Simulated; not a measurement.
# Sb and Li on Mg(0001), bridge start, 2x2 cell: work function, bands and core levels, part 5 of 6

Wanted: core-level shifts and unfolded surface bands for Sb and Li on Mg(0001), bridge start, 2x2 cell.

DFT, PBE, plane-wave PAW, default files, scalar-relativistic (the session's first sound run).

So far, work function, upper face (eV): step 2 (the clean face, PBE) 3.76; step 3 (relaxing the atoms, PBE) 3.54; step 4 (layer-resolved bands, DOS and potential, PBE) 3.54; step 5 (with spin–orbit coupling, PBE spin-orbit) 3.52; step 6 (a slab without images along the normal, PBE) 3.54.

## 7. Z+1 stand-in on atom 4

System of this step: LiMg15AlSb. The cell holds 18 atoms: 1 Sb, 1 Li, 15 Mg and 1 Al. Its edges and angles: a = 6.380 Å, b = 6.380 Å, c = 24.835 Å, α = 90.0°, β = 90.0°, γ = 60.0°. It derives from Mg. Regions: ad, 2 atoms (1 Sb and 1 Li); L1, 4 atoms (3 Mg and 1 Al); L2, 4 atoms (4 Mg); L3, 4 atoms (4 Mg); rest, 4 atoms (4 Mg). Vacuum lies along c.

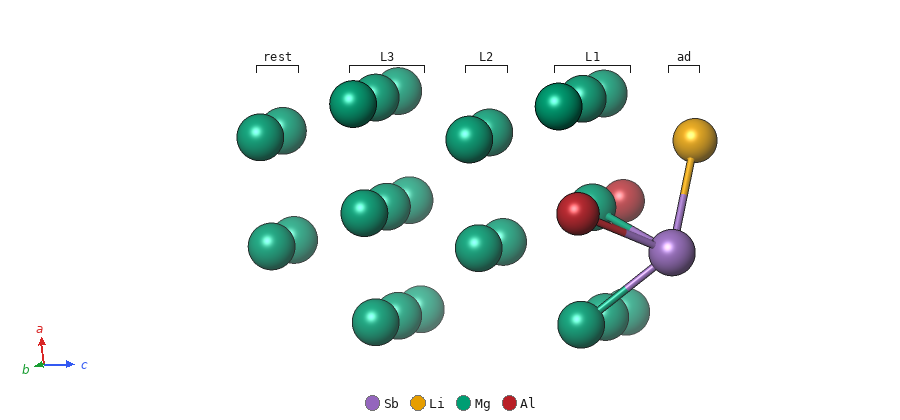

The cell of this step (antimony purple, lithium orange, magnesium teal, aluminium red). Bonds to atoms that aren't drawn are left out. Some periodic images of atoms are drawn too.

An atom with a screened core hole acts much like the next element, so total energies with that element on different sites give core-level shifts.

Input file input.yaml:

```yaml
crystal:
  lattice:
    - [6.38, 0.0, 0.0]
    - [3.19, 5.5252420761, 0.0]
    - [0.0, 0.0, 24.835]
  atoms:
    - { symbol: Sb, position: [0.3205756485, -0.1803667908, 0.7031570999] }
    - { symbol: Li, position: [0.8043109782, 0.3081962739, 0.714045718] }
    - { symbol: Mg, position: [-0.0024536118, 0.0054610316, 0.6130155392] }
    - { symbol: Al, position: [0.506196006, 0.0064897353, 0.6214232779] }
    - { symbol: Mg, position: [0.0031473367, 0.5037316832, 0.6146494784] }
    - { symbol: Mg, position: [0.5051935789, 0.4977038857, 0.612813988] }
    - { symbol: Mg, position: [0.8345664785, 0.3348256232, 0.5093784368] }
    - { symbol: Mg, position: [0.3327198272, 0.3320275299, 0.5117421581] }
    - { symbol: Mg, position: [0.8317617131, 0.8331599183, 0.5117710971] }
    - { symbol: Mg, position: [0.3340193065, 0.8344233832, 0.5100091055] }
    - { symbol: Mg, position: [0.0, 0.0, 0.406482786] }
    - { symbol: Mg, position: [0.5, 0.0, 0.406482786] }
    - { symbol: Mg, position: [0.0, 0.5, 0.406482786] }
    - { symbol: Mg, position: [0.5, 0.5, 0.406482786] }
    - { symbol: Mg, position: [0.833333333, 0.333333333, 0.301993155] }
    - { symbol: Mg, position: [0.333333333, 0.333333333, 0.301993155] }
    - { symbol: Mg, position: [0.833333333, 0.833333333, 0.301993155] }
    - { symbol: Mg, position: [0.333333333, 0.833333333, 0.301993155] }
kpoints:
  mp_grid: { grid: [6, 6, 1] }
scf:
  occupations: { method: fermi_dirac, width: 0.05 }
  n_extra_bands: 16
hamiltonian:
  xc: pbe
  pseudopotentials: { kind: paw }
output:
  forces: true
  write_potential: true
  volumetric_format: []
efield:
  axis: 3
  dipole_correction: true
```

Started as:

```bash
$ dft run input.yaml --threads 4 --pin off --max-ram 20480MiB --backend cpu --events-out ev --progress --plain --runs-dir out
```

Numbers of over 12 decimals in the logs are rounded to 6 here.

The log of the run:

```text
[...]
Crystal: 18 atoms, lattice volume = 875.460 Å³
Basis set: ecut = 420 eV, 17255 PW (Γ), exchange–correlation on 90×90×360 points (8 copies of the dense FFT grid, shifted against one another)
Bands: 102, of which v1, the nominal top of the filled ones, is band 86 counted from 1 (85 counted from 0)
Symmetry: 1 space group operations
[...]
k-points: 20 of 36 (time reversal used)
[...]
SCF iter   1: F=—  HF=-36081.950558 eV  |F-HF|=—  |Δ(HF+E_count)|=         —  Δρ=1.33e-3  dr2=2.50e-1  ethr=1.77e-3  p=0.094 e·Å  D=1.93e-2 V/Å  ΔV_dip=-0.48 eV  dr2_dipole=7.41e-2  V_vac-E_F(+/−)=3.33/3.81 eV  ⟨swp⟩=13.2  Hψ=10994  notcnv=0  defer=21
[...]
SCF iter   8: F=-36081.937128 eV  HF=-36081.937128 eV  |F-HF|=2.07e-9  |Δ(HF+E_count)|=   4.89e-9  Δρ=1.03e-6  dr2=1.18e-8  ethr=5.85e-11  p=0.066 e·Å  D=1.37e-2 V/Å  ΔV_dip=-0.34 eV  dr2_dipole=1.05e-10  V_vac-E_F(+/−)=3.44/3.78 eV  ⟨swp⟩=10.6  Hψ=11570  notcnv=0
SCF 1 converged in 8 iterations: F = -36081.937128 eV  dr2 = 1.18e-8
[...]
SCF converged after 8 iterations
Free energy (F): -36081.937128 eV
[...]
Internal energy: -36081.856209 eV  (E = F + TS)
E sigma→0 (E₀):  -36081.896668 eV
Entropy (-TS):   -0.080919 eV (-4.496 meV/atom)
Fermi energy:    0.844369 eV
Dipole field:    D = 0.013742 V/Å  (p = 0.066487 e·Å, saw-weighted, corrected)
Work function:   Φ+ = 3.4400 eV   Φ− = 3.7812 eV
[...]
--- Forces (eV/Å), atoms counted from 1 ---
  atom   1  Sb     0.27183277     0.16156120    -0.22400994
  atom   2  Li    -0.01875198    -0.01348819    -0.02321920
  atom   3  Mg    -0.15636977     0.01952721     0.02123927
  atom   4  Al     0.04621529     0.02593229    -0.15784350
  atom   5  Mg    -0.02106640    -0.01450005     0.03056637
  atom   6  Mg    -0.06385152    -0.14477700     0.02289809
  atom   7  Mg    -0.01127738    -0.00699288     0.03298448
  atom   8  Mg    -0.01445096    -0.05492546     0.11031653
  atom   9  Mg    -0.05565384     0.01354834     0.11129739
  atom  10  Mg     0.03912139     0.02141491     0.15184316
  atom  11  Mg    -0.00033165    -0.01982103     0.00998650
  atom  12  Mg     0.00551190     0.00317549     0.07060379
  atom  13  Mg     0.00640776     0.00449327     0.12425751
  atom  14  Mg    -0.01750881     0.01043149     0.00974020
  atom  15  Mg    -0.01089618    -0.00629808    -0.06502369
  atom  16  Mg     0.00402483    -0.02440663    -0.08373263
  atom  17  Mg    -0.01916534     0.01569202    -0.08370321
  atom  18  Mg     0.01622963     0.00944430    -0.05823206
  max |Σ_I F_I| component: 3.09e-5 eV/Å
--- Band table (eV; the first three rows and the last of 20) ---
  k-point 0: bands = [... 82 lower, -0.3528, -0.2549, -0.1232, -0.0767, 0.6087, 0.7924, 1.0208, 1.0472, ... 12 higher]
  k-point 1: bands = [... 82 lower, -0.1006, 0.0271, 0.1500, 0.4181, 0.8330, 0.9522, 1.1301, 1.4515, ... 12 higher]
  k-point 2: bands = [... 82 lower, 0.2650, 0.6120, 0.7593, 0.8347, 1.3337, 1.5972, 1.6409, 1.9754, ... 12 higher]
  k-point 19: bands = [... 82 lower, 0.1321, 0.5026, 0.9352, 1.4453, 1.4558, 2.1269, 2.2589, 2.4135, ... 12 higher]
```

The job ended after 70 s (4 threads of Arm Neoverse V1, shared host; peak memory 2.8 GiB).

Numbers from this step:

- free energy: -36081.9371 eV
- energy at zero smearing: -36081.8967 eV
- smearing term TS: 0.08092 eV
- Fermi energy: 0.8444 eV

## 8. Z+1 stand-in on atom 5

System of this step: LiMg15AlSb. The cell holds 18 atoms: 1 Sb, 1 Li, 15 Mg and 1 Al. Cell: a = 6.380 Å, b = 6.380 Å, c = 24.835 Å, α = 90.0°, β = 90.0°, γ = 60.0°. It derives from Mg. Regions: ad, 2 atoms (1 Sb and 1 Li); L1, 4 atoms (3 Mg and 1 Al); L2, 4 atoms (4 Mg); L3, 4 atoms (4 Mg); rest, 4 atoms (4 Mg). Vacuum lies along c.

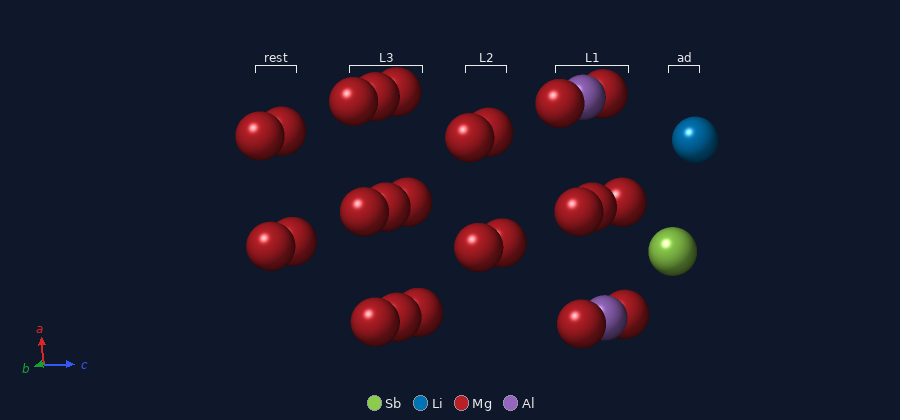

The cell of this step (antimony green, lithium blue, magnesium red, aluminium purple). Some periodic images of atoms are drawn too.

The same swap on atom 5.

Changes to input.yaml since step 7:

```diff
@@ -9,4 +9,4 @@
     - { symbol: Mg, position: [-0.0024536118, 0.0054610316, 0.6130155392] }
-    - { symbol: Al, position: [0.506196006, 0.0064897353, 0.6214232779] }
-    - { symbol: Mg, position: [0.0031473367, 0.5037316832, 0.6146494784] }
+    - { symbol: Mg, position: [0.506196006, 0.0064897353, 0.6214232779] }
+    - { symbol: Al, position: [0.0031473367, 0.5037316832, 0.6146494784] }
     - { symbol: Mg, position: [0.5051935789, 0.4977038857, 0.612813988] }
```

The log of the run:

```text
[...]
Crystal: 18 atoms, lattice volume = 875.460 Å³
Basis set: ecut = 420 eV, 17255 PW (Γ), exchange–correlation on 90×90×360 points (8 copies of the dense FFT grid, shifted against one another)
Bands: 102, of which v1, the nominal top of the filled ones, is band 86 counted from 1 (85 counted from 0)
Symmetry: 1 space group operations
[...]
k-point 0: bands = [... 82 lower, -0.4786, -0.3517, -0.1925, -0.0312, 0.3367, 0.6115, 0.9516, 0.9649, ... 12 higher]
  k-point 1: bands = [... 82 lower, -0.1946, -0.0540, 0.1084, 0.3248, 0.4716, 1.0099, 1.1147, 1.3668, ... 12 higher]
  k-point 2: bands = [... 82 lower, 0.2504, 0.4921, 0.6413, 0.8105, 1.1245, 1.4649, 1.7250, 1.8055, ... 12 higher]
  k-point 19: bands = [... 82 lower, 0.0771, 0.5176, 0.7395, 1.3922, 1.4025, 1.9730, 2.2709, 2.3385, ... 12 higher]
[key lines of the parts left out:]
SCF converged after 7 iterations
Free energy (F): -36082.010892 eV
Fermi energy:    0.759852 eV
Dipole field:    D = 0.005235 V/Å  (p = 0.025325 e·Å, saw-weighted, corrected)
Work function:   Φ+ = 3.6546 eV   Φ− = 3.7846 eV
```

Run time: 60 s. Hardware: 4 threads; peak memory 2.8 GiB.

This step gave:

| Quantity | Value |
| --- | --- |
| free energy | -36082.0109 eV |
| energy at zero smearing | -36081.9731 eV |
| smearing term TS | 0.07561 eV |
| Fermi energy | 0.7599 eV |

## 9. Z+1 stand-in on atom 11

System of this step: LiMg15AlSb. The cell holds 18 atoms: 1 Sb, 1 Li, 15 Mg and 1 Al. Cell: a = 6.380 Å, b = 6.380 Å, c = 24.835 Å, α = 90.0°, β = 90.0°, γ = 60.0°. It derives from Mg. Regions: ad, 2 atoms (1 Sb and 1 Li); L1, 4 atoms (4 Mg); L2, 4 atoms (4 Mg); L3, 4 atoms (1 Al and 3 Mg); rest, 4 atoms (4 Mg). Vacuum lies along c.

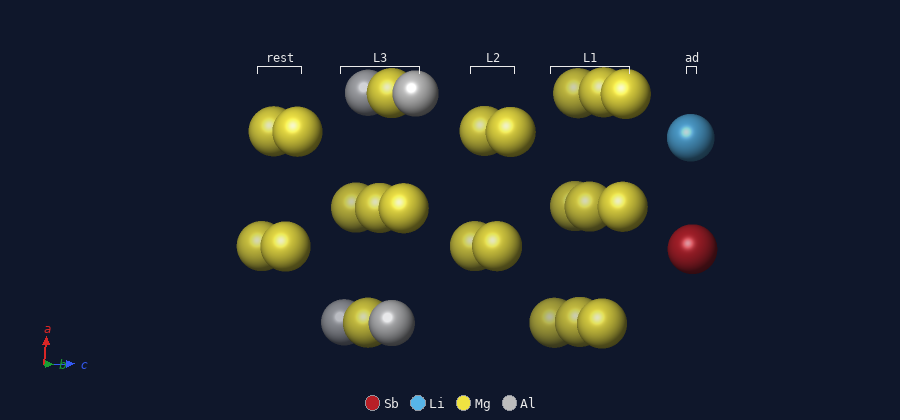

The cell of this step (antimony red, lithium blue, magnesium yellow, aluminium light grey). Some periodic images of atoms are drawn too.

The same swap on atom 11.

Changes to input.yaml since step 8:

```diff
@@ -10,3 +10,3 @@
     - { symbol: Mg, position: [0.506196006, 0.0064897353, 0.6214232779] }
-    - { symbol: Al, position: [0.0031473367, 0.5037316832, 0.6146494784] }
+    - { symbol: Mg, position: [0.0031473367, 0.5037316832, 0.6146494784] }
     - { symbol: Mg, position: [0.5051935789, 0.4977038857, 0.612813988] }
@@ -16,3 +16,3 @@
     - { symbol: Mg, position: [0.3340193065, 0.8344233832, 0.5100091055] }
-    - { symbol: Mg, position: [0.0, 0.0, 0.406482786] }
+    - { symbol: Al, position: [0.0, 0.0, 0.406482786] }
     - { symbol: Mg, position: [0.5, 0.0, 0.406482786] }
```

The log of the run:

```text
[...]
Crystal: 18 atoms, lattice volume = 875.460 Å³
Basis set: ecut = 420 eV, 17255 PW (Γ), exchange–correlation on 90×90×360 points (8 copies of the dense FFT grid, shifted against one another)
Bands: 102, of which v1, the nominal top of the filled ones, is band 86 counted from 1 (85 counted from 0)
Symmetry: 1 space group operations
[...]
k-point 0: bands = [... 82 lower, -0.3115, -0.2638, -0.2086, -0.0295, 0.5656, 0.8613, 1.0096, 1.0828, ... 12 higher]
  k-point 1: bands = [... 82 lower, -0.1557, -0.0377, 0.1923, 0.3653, 0.7823, 0.8900, 1.1084, 1.4700, ... 12 higher]
  k-point 2: bands = [... 82 lower, 0.2990, 0.5522, 0.6027, 0.6870, 1.3128, 1.5147, 1.6017, 1.9586, ... 12 higher]
  k-point 19: bands = [... 82 lower, 0.1047, 0.4192, 0.7528, 1.5583, 1.6382, 2.0507, 2.1017, 2.2794, ... 12 higher]
[key lines of the parts left out:]
SCF converged after 7 iterations
Free energy (F): -36082.146202 eV
Fermi energy:    0.804635 eV
Dipole field:    D = 0.008175 V/Å  (p = 0.039552 e·Å, saw-weighted, corrected)
Work function:   Φ+ = 3.5677 eV   Φ− = 3.7707 eV
```

It took 60 s on 4 threads; peak memory 2.8 GiB; 4 min of CPU time.

Numbers from this step:

| Item | Value |
| --- | --- |
| free energy | -36082.1462 eV |
| energy at zero smearing | -36082.1123 eV |
| smearing term TS | 0.06775 eV |
| Fermi energy | 0.8046 eV |

## 10. Shifts from the Z+1 runs

An atom with a screened core hole acts like the next element, so the difference of two such total energies is the shift between the two sites; positive is more bound. Shifts count from the last listed atom of each element.

| atom | region | replaced by | shell meant | free energy (eV) | shift (eV) |
| --- | --- | --- | --- | --- | --- |
| Mg4 | layer 1 | Al | 2p | -36081.937 | +0.21 |
| Mg5 | layer 1 | Al | 2p | -36082.011 | +0.14 |
| Mg11 | layer 3 | Al | 2p | -36082.146 | +0.00 |

The stand-in's nearest image is 6.4 Å away. The method gives no absolute levels and the same shift for every shell of an atom.

[end of part 5 of 6]

[Logs are printed without paths, hosts, clocks, repeated set-up lines and the standing remarks that a program may print on its own settings, such as how far it seeks lower states.]

[Hosts, paths, dates, database ids (printed as entryN), source tags and the programs' standing remarks are cut or masked in the printed files.]

[Maps of the electrostatic potential energy from the program leave out the sawtooth potential of an applied field or a dipole correction, so their vacuum need not be flat; work functions include it.]
